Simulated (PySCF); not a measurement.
## Geometry relaxation, with input and output: BSiH5S

System: BSiH5S, SMILES BS[SiH3].
Method: PBE0-D3(BJ)/def2-SVP geometry optimisation, gas phase (PySCF 2.14.0).

It belongs to a series of runs on one base structure; here: H on B replaced by SSiH3.

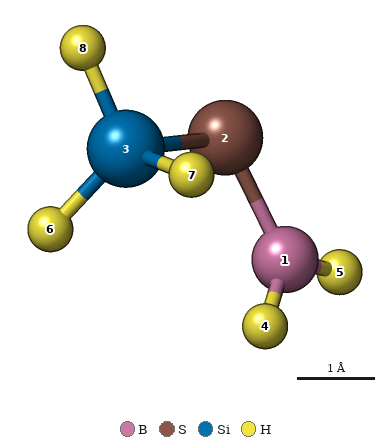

The starting structure (ball-and-stick view, seen at a tilt; atoms are numbered from 1 in the order of the input). Bond lengths as drawn: B–H 1.14 to 1.17 Å, B–S 1.77 Å, H–Si 1.43 to 1.46 Å and S–Si 2.18 Å.

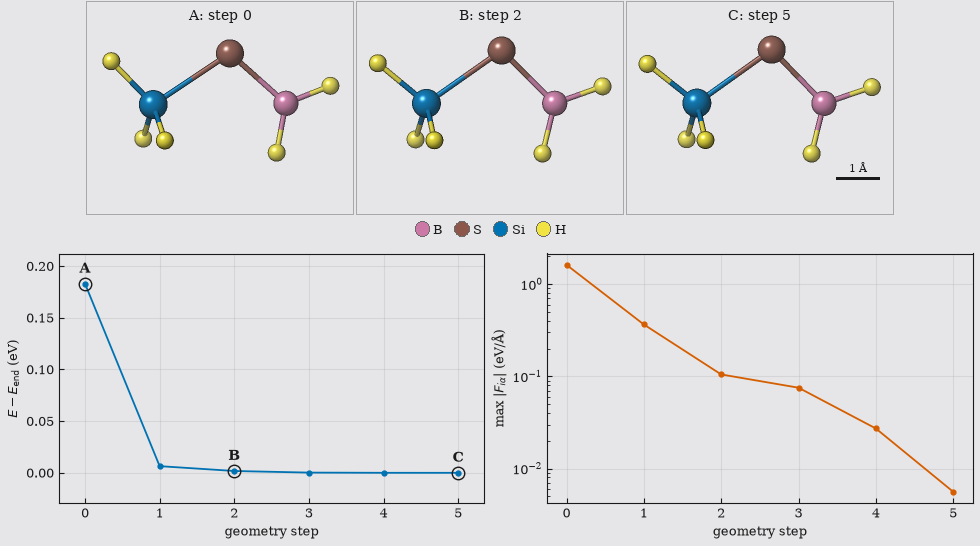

Frames of the relaxation (ball-and-stick view, seen at a tilt) above the curves, on which the letters mark them (steps are counted from 0).

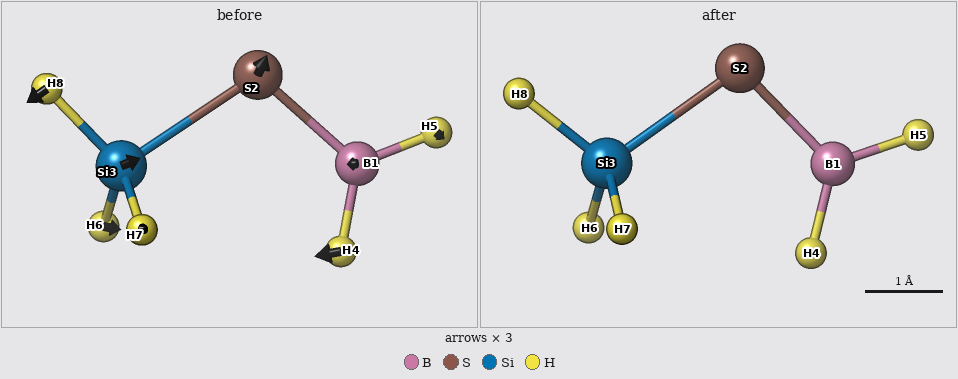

Before (left) and after (right) the relaxation, at one scale (ball-and-stick view, seen at a tilt). The black arrows give the displacements, magnified 3 times. H4 moves most after the best rigid fit: 0.12 Å. By element the largest moves are H 0.12 Å, S 0.10 Å, Si 0.09 Å, B 0.05 Å. Distances before and after: Si3–H8 1.427 → 1.490 Å, B1–H5 1.142 → 1.205 Å, B1–H4 1.173 → 1.207 Å, Si3–H6 1.460 → 1.490 Å. Among the angles that change: B1–S2–Si3 105.6° → 99.8°, S2–Si3–H8 101.5° → 107.0°, H7–Si3–H8 114.7° → 110.0°. The energy falls by 0.183 eV in 5 geometry steps. Largest force component: 1.6 eV/Å at the start, 0.0056 eV/Å at the end. (Atoms are counted from 1 in the order of the input.)

The input and output of the run follow.

### The input
```
{"job": {"xc": "PBE0", "basis": "def2-SVP", "d3": "d3bj", "grid": 1, "shake": 0.01, "kind": "geom"}, "charge": 0, "multiplicity": 1}
B      1.741460     0.047410     0.311790
S      0.247550     0.188190     1.254880
Si    -1.379430    -0.051470    -0.181490
H      1.704580    -0.104580    -0.850750
H      2.733280     0.171680     0.863310
H     -1.263690     1.029510    -1.156110
H     -1.205200    -1.357980    -0.802420
H     -2.523420     0.058110     0.663810
```

The first line tells a small driver script what to run in PySCF; the rest is the geometry in Å.

Run as:
```bash
OMP_NUM_THREADS=1 python <driver script> task.json out
```

### The program's output
```
step   0  E = -715.02097674  max force = 0.031520
step   1  E = -715.02746130  max force = 0.007106
step   2  E = -715.02763326  max force = 0.002040
step   3  E = -715.02769058  max force = 0.001465
step   4  E = -715.02769783  max force = 0.000528
step   5  E = -715.02769866  max force = 0.000108
optimisation converged
```

### Trajectory as extended XYZ (Å, eV, eV/Å), 6 frames, from step=0 to step=5
```
8
Properties=species:S:1:pos:R:3:forces:R:3 step=0 energy=-19456.71181
B     1.7415    0.0474    0.3118   -1.5104   0.0902  -0.3301
S     0.2475    0.1882    1.2549   -0.0294   0.0070   0.3087
Si   -1.3794   -0.0515   -0.1815    1.6208   0.1232   0.2167
H     1.7046   -0.1046   -0.8508   -0.0277  -0.2016  -0.8857
H     2.7333    0.1717    0.8633    1.4823   0.1218   0.9674
H    -1.2637    1.0295   -1.1561   -0.1542   0.3866  -0.4596
H    -1.2052   -1.3580   -0.8024   -0.1616  -0.5665  -0.3533
H    -2.5234    0.0581    0.6638   -1.2198   0.0392   0.5358
8
Properties=species:S:1:pos:R:3:forces:R:3 step=1 energy=-19456.88826
B     1.8249    0.0854    0.3178    0.3654   0.0165   0.0846
S     0.3943    0.1356    1.3630   -0.1287  -0.0144   0.0326
Si   -1.2149   -0.1487   -0.0687   -0.0718   0.0567   0.1271
H     1.7655   -0.0761   -0.8763   -0.0640   0.0000  -0.0118
H     2.8880    0.2225    0.8891   -0.1724  -0.0226  -0.1352
H    -1.1932    0.9299   -1.0952    0.0330   0.0005  -0.0285
H    -1.1186   -1.4864   -0.7152    0.0346  -0.0176  -0.0167
H    -2.4719   -0.0578    0.7308    0.0040  -0.0191  -0.0521
8
Properties=species:S:1:pos:R:3:forces:R:3 step=2 energy=-19456.89294
B     1.8224    0.0823    0.3251   -0.0095   0.0090  -0.0508
S     0.3927    0.1349    1.3801   -0.0162   0.0037   0.1049
Si   -1.2075   -0.1444   -0.0609    0.0040   0.0174   0.0188
H     1.7026   -0.0767   -0.8653    0.0597  -0.0041  -0.0184
H     2.8969    0.2184    0.8579   -0.0571  -0.0160  -0.0305
H    -1.1621    0.9315   -1.0911    0.0089  -0.0034  -0.0052
H    -1.0893   -1.4812   -0.7090    0.0082  -0.0008  -0.0046
H    -2.4817   -0.0603    0.7084    0.0020  -0.0058  -0.0143
8
Properties=species:S:1:pos:R:3:forces:R:3 step=3 energy=-19456.89450
B     1.8119    0.0814    0.3193   -0.0753  -0.0120  -0.0165
S     0.3913    0.1359    1.3918    0.0348   0.0033   0.0127
Si   -1.2045   -0.1409   -0.0530    0.0193  -0.0040  -0.0284
H     1.6995   -0.0781   -0.8724   -0.0040   0.0030   0.0040
H     2.8851    0.2110    0.8465    0.0430   0.0049   0.0191
H    -1.1473    0.9332   -1.0851   -0.0045  -0.0015   0.0060
H    -1.0744   -1.4768   -0.7021   -0.0060   0.0055   0.0015
H    -2.4875   -0.0612    0.7003   -0.0074   0.0008   0.0016
8
Properties=species:S:1:pos:R:3:forces:R:3 step=4 energy=-19456.89470
B     1.8077    0.0793    0.3187   -0.0272   0.0002  -0.0039
S     0.3925    0.1350    1.3968    0.0119  -0.0013   0.0058
Si   -1.2010   -0.1398   -0.0518    0.0059  -0.0028  -0.0136
H     1.6892   -0.0778   -0.8727   -0.0013  -0.0004   0.0003
H     2.8846    0.2083    0.8410    0.0193  -0.0010   0.0047
H    -1.1411    0.9343   -1.0832   -0.0015   0.0027   0.0044
H    -1.0712   -1.4753   -0.7012   -0.0026   0.0019   0.0012
H    -2.4865   -0.0596    0.6976   -0.0045   0.0008   0.0012
8
Properties=species:S:1:pos:R:3:forces:R:3 step=5 energy=-19456.89472
B     1.8049    0.0778    0.3176    0.0041  -0.0056   0.0046
S     0.3940    0.1332    1.4007   -0.0017  -0.0016  -0.0010
Si   -1.1987   -0.1382   -0.0503   -0.0023   0.0001  -0.0006
H     1.6806   -0.0788   -0.8732    0.0012   0.0027  -0.0022
H     2.8855    0.2035    0.8351   -0.0016   0.0000  -0.0043
H    -1.1362    0.9372   -1.0801    0.0002   0.0033   0.0027
H    -1.0699   -1.4732   -0.7007   -0.0006   0.0007   0.0000
H    -2.4862   -0.0573    0.6962    0.0006   0.0005   0.0006
```

### Results in brief

| quantity | value |
| --- | --- |
| outcome | converged |
| total energy | −715.027699 hartree |
| dipole moment | 1.19 D |
| point group | C1 |
| hardware | 1 CPU thread, shared host |
| wall time | 13 s |
| peak memory | 0.32 GiB |

Hardware used: one thread of Arm Neoverse N1. The machine was shared with other jobs.
